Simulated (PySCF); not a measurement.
Run report: B$_{2}$AsH$_{5}$, spin–spin coupling calculation

B$_{2}$AsH$_{5}$, SMILES BB[AsH2], computed with B3LYP/pcJ-1 As:pcSseg-1 indirect spin-spin coupling, non-relativistic, gas phase (PySCF 2.14.0).

The geometry comes from this level: GFN2-xTB. It belongs to a series of runs on one base structure; here: H on B replaced by BH2.

Figures and captions count atoms from 1; the log counts them from 0 in places.

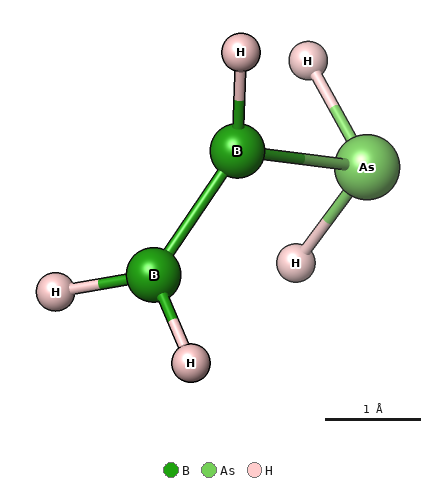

The structure as given in the input (ball-and-stick view, seen at a tilt).

Results in brief

- outcome: converged
- total energy: −2288.350915 hartree
- HOMO: −7.29 eV
- LUMO: −1.95 eV
- dipole moment: 0.40 D
- hardware: 1 CPU thread, shared host
- wall time: 42 s
- peak memory: 0.71 GiB

Remarks

Spin–orbit coupling is left out, which matters for the heavy atoms.

Input
```
{"job": {"kind": "j", "xc": "B3LYP", "basis": "pcJ-1"}, "charge": 0, "multiplicity": 1}
B     -1.225531     0.346318    -0.475952
B     -0.254560    -0.769330     0.116701
As     1.708581    -0.264006     0.091944
H     -1.384855     0.496228    -1.632748
H     -1.726616     1.177392     0.189486
H     -0.456468    -1.849416     0.532545
H      1.524709     1.228332     0.192330
H      1.823797    -0.356106     1.591909
```

The first line tells a small driver script what to run in PySCF; the rest is the geometry in Å.

Launch command:
```bash
OMP_NUM_THREADS=1 python <driver script> task.json out
```

Log
```
coarse grid: 30056 points
cycle   1  E = -2288.3193503470  dE = -8.529e-01  |g| = 7.423e-01  |ddm| = 2.340e+00
cycle   2  E = -2288.3181567198  dE =  1.194e-03  |g| = 5.813e-01  |ddm| = 5.851e-01
cycle   3  E = -2288.3478033293  dE = -2.965e-02  |g| = 1.216e-01  |ddm| = 4.715e-01
cycle   4  E = -2288.3506334996  dE = -2.830e-03  |g| = 2.778e-02  |ddm| = 1.743e-01
cycle   5  E = -2288.3509398422  dE = -3.063e-04  |g| = 3.004e-03  |ddm| = 4.379e-02
cycle   6  E = -2288.3509422785  dE = -2.436e-06  |g| = 1.074e-03  |ddm| = 4.831e-03
final grid: 62352 points
cycle   7  E = -2288.3509143951  dE =  2.796e-08  |g| = 1.231e-03  |ddm| = 3.085e-03
cycle   8  E = -2288.3509142481  dE =  1.470e-07  |g| = 1.473e-03  |ddm| = 3.106e-03
cycle   9  E = -2288.3509148337  dE = -5.856e-07  |g| = 6.900e-05  |ddm| = 1.582e-03
cycle  10  E = -2288.3509148354  dE = -1.708e-09  |g| = 2.656e-05  |ddm| = 1.326e-04
cycle  11  E = -2288.3509148356  dE = -1.610e-10  |g| = 1.316e-06  |ddm| = 2.662e-05
```

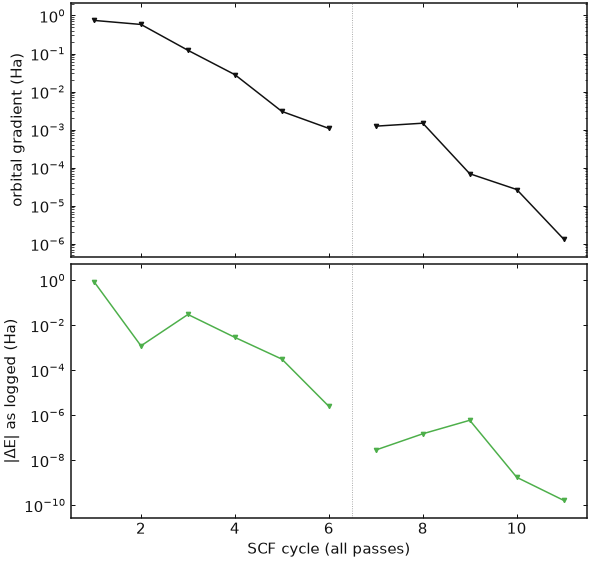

Convergence of the self-consistent field: orbital gradient and size of the energy change against the SCF cycle. The dotted line marks the change from a coarse to the final integration grid. The first 6 cycles use a coarse grid, the final grid takes over at cycle 7, and the field converges after 11 cycles in all.

```
converged SCF energy = -2288.3509148356

Indirect spin-spin couplings (Hz)
  i      j    bonds     total        FC       PSO       DSO        SD
  0 B    1 B    1     78.727    80.487    -2.247     0.220     0.266
  0 B    3 H    1    117.359   118.512    -1.901     0.363     0.385
  0 B    4 H    1    121.863   123.042    -1.918     0.356     0.383
  0 B    5 H    2      8.314     8.419     0.164    -0.299     0.030
  0 B    6 H    3      5.601     5.165    -0.005     0.342     0.099
  0 B    7 H    3      1.541     1.740     0.268    -0.429    -0.038
  1 B    3 H    2      6.797     6.881     0.019    -0.111     0.008
  1 B    4 H    2      6.644     6.708     0.034    -0.118     0.018
  1 B    5 H    1    140.158   141.171    -2.202     0.830     0.359
  1 B    6 H    2     -2.877    -2.034    -0.461    -0.365    -0.017
  1 B    7 H    2     -2.629    -2.266    -0.258    -0.153     0.049
  3 H    4 H    2    -20.285   -20.410     1.772    -1.852     0.205
  3 H    5 H    3     -1.622    -1.754     1.206    -1.076     0.001
  3 H    6 H    4      2.713     2.295     0.142     0.274     0.003
  3 H    7 H    4      3.402     4.379     0.946    -1.924     0.001
  4 H    5 H    3     -2.629    -2.768     1.161    -1.020    -0.002
  4 H    6 H    4      0.563    -0.242    -0.237     1.017     0.025
  4 H    7 H    4      7.853     8.038     0.326    -0.505    -0.006
  5 H    6 H    3     17.725    19.365     1.206    -2.842    -0.004
  5 H    7 H    3      5.223     4.939     0.055     0.176     0.053
  6 H    7 H    2    -10.825   -10.570     0.606    -0.965     0.104
```

Hardware used: one thread of Intel Xeon at 2.5 GHz. The machine was shared with other jobs.
